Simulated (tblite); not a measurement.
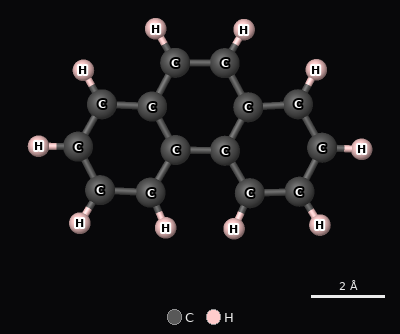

C14H10, before the relaxation. Style: ball-and-stick. Shown face on.

These are results of tblite 0.8.0, GFN2-xTB geometry optimisation, gas phase, not measurements.

```xyz
24

C    -3.3355   -0.7009    0.2358
C    -2.5679   -1.8181    0.1828
C    -1.1683   -1.6951    0.0985
C    -0.6314   -0.4252    0.0373
C    -1.4351    0.6844    0.0990
C    -2.8277    0.5574    0.1866
C    -0.9565    1.9787    0.0432
C     0.4094    2.1550   -0.0449
C     1.2208    1.0290   -0.0944
C     2.5822    1.2996   -0.1887
C     3.4060    0.1926   -0.2419
C     2.9400   -1.1064   -0.1946
C     1.5739   -1.3369   -0.0893
C     0.7352   -0.2586   -0.0529
H    -4.4275   -0.8389    0.3151
H    -3.0094   -2.8076    0.2445
H    -0.6235   -2.6078    0.0683
H    -3.4632    1.4256    0.2258
H    -1.6195    2.8446    0.0910
H     0.8255    3.1546   -0.0809
H     2.9638    2.3204   -0.2243
H     4.5021    0.2977   -0.3158
H     3.6258   -1.9505   -0.2229
H     1.2691   -2.3739   -0.0699
```

Question: Predict the outcome.

Answer: The largest move after the best rigid fit is that of C1, 0.13 Å. By element the largest moves are C 0.13 Å, H 0.11 Å. Among the contacts that change: C4–C14 1.380 → 1.443 Å, C4–C5 1.371 → 1.415 Å, C5–C7 1.381 → 1.424 Å, C1–C2 1.357 → 1.395 Å. Among the angles between lasting bonds that change: C4–C3–H17 126.1° → 120.1°, C8–C9–C10 114.6° → 120.4°, C9–C10–C11 115.5° → 121.0°. Over 26 geometry steps the energy falls by 0.698 eV.

Final geometry:

```xyz
24

C    -3.4604   -0.7220    0.2456
C    -2.6360   -1.8465    0.1995
C    -1.2733   -1.7075    0.1035
C    -0.6684   -0.4412    0.0501
C    -1.5102    0.6955    0.0977
C    -2.9009    0.5284    0.1949
C    -0.9428    2.0007    0.0473
C     0.3938    2.1760   -0.0463
C     1.2789    1.0615   -0.0979
C     2.6657    1.2594   -0.1956
C     3.5287    0.1955   -0.2449
C     3.0226   -1.1038   -0.1980
C     1.6700   -1.3213   -0.1032
C     0.7591   -0.2539   -0.0498
H    -4.5314   -0.8418    0.3211
H    -3.0757   -2.8325    0.2393
H    -0.6659   -2.5982    0.0695
H    -3.5262    1.4094    0.2289
H    -1.6119    2.8486    0.0864
H     0.8215    3.1679   -0.0838
H     3.0420    2.2722   -0.2315
H     4.5946    0.3551   -0.3192
H     3.7017   -1.9432   -0.2370
H     1.3129   -2.3386   -0.0692
```

The end point in the same view:

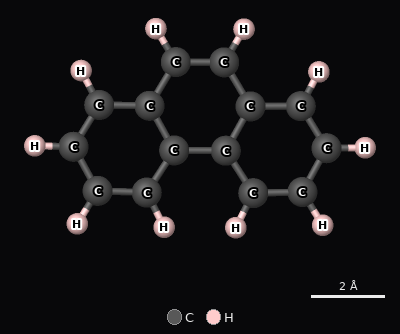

Time and hardware: the GFN2-xTB geometry optimisation behind this (24 atoms in its input) took 0.21 s of wall time on 2 threads of Intel Xeon 6975P-C, with a peak memory of 0.18 GiB. The host was shared with other jobs, which can slow a run.
